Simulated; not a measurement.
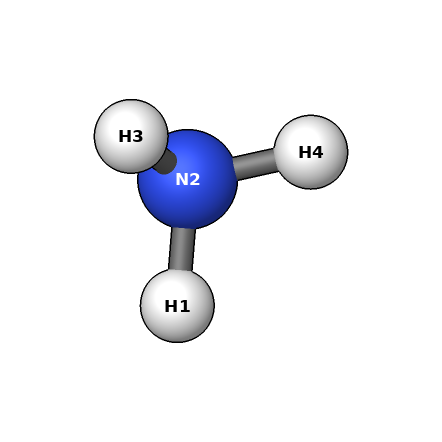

The questions are on Mulliken charges. Computed geometry: PBE0-D4/def2-TZVP optimisation. No frequency run is at hand to confirm it as a minimum. Properties computed with RKS PBE0-D4/def2-TZVP.

List the Mulliken charges.

```csv
atom,value (e)
H1,0.23
N2,−0.70
H3,0.23
H4,0.23
```

Mulliken values depend strongly on the basis set and can even reverse the polarity of a bond.

Timing: the PBE0-D4/def2-TZVP relaxation behind this (4 atoms in its input) needed 0.81 s of wall time on 4 threads of Arm Neoverse V2. The host was shared with other jobs. The program was a development build.
